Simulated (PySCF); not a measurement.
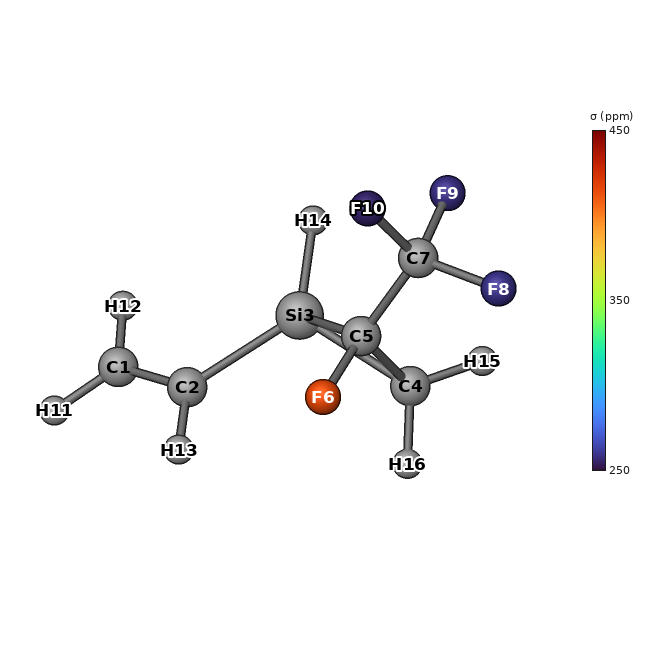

Atoms are coloured by their isotropic NMR shieldings (F only, the others grey). Computed geometry: GFN2-xTB optimisation. No frequency run is at hand to confirm it as a minimum. Method: GIAO PBE0/pcSseg-1 NMR shielding, non-relativistic, gas phase (PySCF 2.14.0).

Give the isotropic NMR shieldings of the F atoms atom by atom.

| atom | σ (ppm) |
| --- | --- |
| F6 | 414.5 |
| F8 | 259.9 |
| F9 | 258.6 |
| F10 | 255.9 |

The geometry is semi-empirical. Around Si such bond lengths and angles can be off by a tenth of an ångström or more and by several degrees, and values that hang on the shape move with them.

Cost: the PBE0/pcSseg-1 NMR shielding run behind this (16 atoms in its input) took 85 s of wall time on one thread of Arm Neoverse N1, with a peak memory of 0.92 GiB. The host was shared, so the time is rough.
